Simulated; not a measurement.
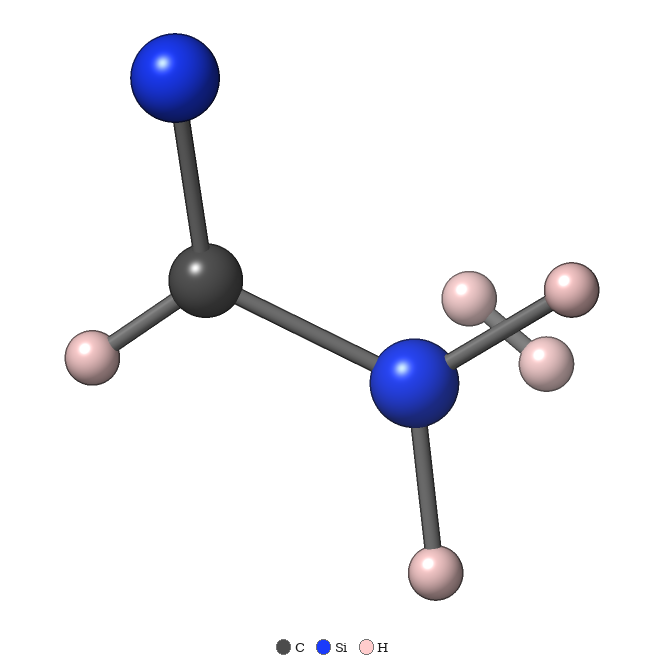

The species has charge +1 and is a spin singlet. The computed structure is the end point of a PBE0-D4/def2-TZVP optimisation. No frequency run is at hand to confirm it as a minimum. Properties computed with RKS PBE-D4/def2-TZVPP.

Computed properties:

The species is CH₅Si₂⁺.
- dispersion correction: −16.0 kJ/mol

The PBE-D4/def2-TZVPP run behind this (8 atoms in its input) took 2.9 s of wall time on 2 threads of Arm Neoverse V1. The host was shared with other jobs. The program was a development build.
